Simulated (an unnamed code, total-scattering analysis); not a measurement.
# Isotope substitution on H in formamide

Two samples of formamide (16 formamide; N 16.7, C 16.7, O 16.7, H 50.0 atom %; 320 K, fixed volume (mean pressure 0.6 GPa); ρ₀ = 0.0906 Å⁻³) differ only in the isotope of H: D (b = 6.6681 fm) and H (b = -3.7395 fm). Other lengths: N 9.36, C 6.6472, O 5.8037 fm. The data are simulated by ab initio molecular dynamics with the unnamed code (revPBE-D3(BJ), plane waves, PAW default files, Langevin thermostat, no spin, fixed volume, H with the mass of D). The average runs over 0.63 ps of 96 atoms, so shells between rare elements are rough. Mean temperature 307 K, largest m.s.d. 0.97 Å², energy drift -1 meV an atom (last third less first, no steady trend), Langevin friction 10 ps⁻¹; the first quarter of the run is discarded. Start: last frame of a classical run of this cell at the same density and temperature. So short a stretch relaxes bonds and nearest shells but still remembers its start. It is a liquid that moves slowly on the time of the run as far as so short a run tells. The partials come from the cell's reciprocal vectors below 4 Å⁻¹ and from g(r) above; absorption, incoherent and inelastic scattering are left out. F(Q) = Σ ci cj bi bj (Sij − 1), in barn per steradian and atom:

```csv
Q (Å⁻¹),2H,1H,difference
0.9,-0.342,-0.314,-0.029
1.2,-0.154,-0.261,0.106
1.5,0.156,-0.123,0.280
1.8,0.428,0.154,0.273
2.1,0.205,0.039,0.166
2.4,0.066,-0.037,0.103
2.7,-0.042,-0.086,0.045
3.0,-0.073,-0.058,-0.015
3.3,-0.095,-0.065,-0.029
3.6,-0.096,-0.034,-0.062
3.9,-0.069,-0.014,-0.055
4.2,-0.083,0.005,-0.088
4.5,-0.114,0.020,-0.134
4.8,-0.137,0.046,-0.183
5.1,-0.124,0.080,-0.204
5.4,-0.084,0.098,-0.182
5.7,-0.032,0.089,-0.121
6.0,0.023,0.059,-0.036
6.3,0.074,0.020,0.054
6.6,0.106,-0.018,0.124
6.9,0.112,-0.044,0.157
7.2,0.095,-0.057,0.151
7.5,0.063,-0.061,0.123
7.8,0.028,-0.061,0.089
8.1,0.003,-0.052,0.055
8.4,-0.011,-0.032,0.021
8.7,-0.018,-0.007,-0.010
9.0,-0.019,0.008,-0.027
9.3,-0.017,0.009,-0.026
9.6,-0.017,0.003,-0.019
9.9,-0.022,0.002,-0.023
10.2,-0.027,0.011,-0.038
10.5,-0.027,0.027,-0.054
10.8,-0.023,0.043,-0.066
```

The first difference in real space, ΔG(r), in barn (from the pair functions, so without the broadening of a finite Q range):

```csv
r (Å),first difference G(r)
0.50,-0.453
0.58,-0.453
0.66,-0.453
0.74,-0.453
0.82,-0.453
0.90,-0.452
0.98,2.314
1.06,3.767
1.14,0.734
1.22,-0.436
1.30,-0.453
1.38,-0.453
1.46,-0.450
1.54,-0.447
1.62,-0.419
1.70,-0.253
1.78,-0.174
1.86,-0.272
1.94,-0.121
2.02,0.959
2.10,0.658
2.18,-0.228
2.26,-0.266
2.34,-0.241
2.42,-0.204
2.50,-0.131
2.58,-0.096
2.66,-0.111
2.74,-0.110
2.82,-0.097
2.90,-0.039
2.98,0.000
3.06,-0.023
3.14,0.037
3.22,0.051
3.30,0.002
3.38,-0.006
3.46,0.006
3.54,0.009
3.62,-0.003
```

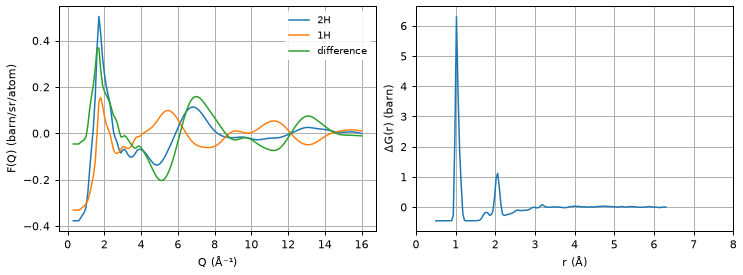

Q: What does the difference say of the neighbours of H?

Pairs without H cancel. ΔG(r) = Σ W [g(r) − 1] with W = 2 c(H) c(j) b(j) Δb, and c(H)² (b₁² − b₂²) for H–H: H–N 0.1624, H–C 0.1153, H–O 0.1007, H–H 0.0762 barn. At small r, ΔG → −ΣW = -0.455; in this finite cell the H–H term carries (N − 1)/N with N = 48 atoms of H, which gives -0.453.

The first feature holds N–H (1.02 Å, 0.7 neighbours by the coordinates) and C–H (1.10 Å, 0.3 neighbours by the coordinates) together, so its area gives only their weighted sum.

Shells of H from the coordinates: N–H at 1.02 Å, 0.7 neighbours to 1.32 Å; C–H at 1.10 Å, 0.3 neighbours to 1.42 Å; H–H at 1.75 Å, 0.7 neighbours to 2.00 Å; O–H at 2.04 Å, 0.8 neighbours to 2.28 Å, a soft count (first peaks with a usable minimum only). Counts average over all H, whatever molecule they sit on, and second peaks of a pair (H two bonds away, hydrogen bonds) add features between 1.5 and 2.5 Å that aren't listed. The structure is taken to be the same for both isotopes, which holds least well for H and D.

Run time: 64 min on 4 threads of Arm Neoverse V1, shared host (unnamed code, dynamics of 839 steps, revPBE-D3(BJ), H3CNO, 96 atoms, k-mesh 1×1×1, cutoff 420 eV).

[Logs are printed without paths, hosts, clocks, repeated set-up lines and the standing remarks that a program may print on its own settings, such as how far it seeks lower states.]
